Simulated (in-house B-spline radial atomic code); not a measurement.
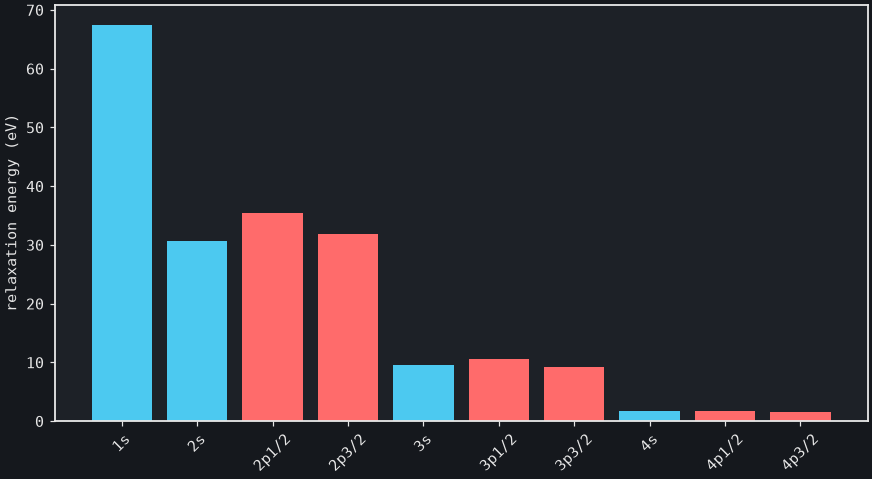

Pt³³⁺ (Z = 78, 45 electrons); electrons: [Kr] 4d9 (open shells shared over both j by 2j + 1). Computed with an in-house B-spline radial code: Dirac-Hartree-Fock, average of configuration, Fermi nucleus, basis-set limit. One electron is taken from each of the shells shown in turn, and the ion is relaxed; bars are coloured by l. The plot shows the relaxation energy, Koopmans' value −ε less the difference of self-consistent energies.

**Which hole relaxes most, and what are the binding energies?**

Among the shells shown the largest bar is that of 1s. 1s: −ε = 80.19 keV, relaxed 80.12 keV, relaxation 67.5 eV; 2s: −ε = 15.29 keV, relaxed 15.26 keV, relaxation 30.7 eV; 2p1/2: −ε = 14.68 keV, relaxed 14.64 keV, relaxation 35.5 eV; 2p3/2: −ε = 12.95 keV, relaxed 12.92 keV, relaxation 31.8 eV; 3s: −ε = 4636 eV, relaxed 4626 eV, relaxation 9.59 eV; 3p1/2: −ε = 4364 eV, relaxed 4353 eV, relaxation 10.5 eV; 3p3/2: −ε = 3973 eV, relaxed 3964 eV, relaxation 9.26 eV; 4s: −ε = 1910 eV, relaxed 1908 eV, relaxation 1.68 eV.

Run times: 11 timed runs behind this took 0.44 to 0.63 s of wall time each (median 0.45 s), on one thread (processor not recorded).
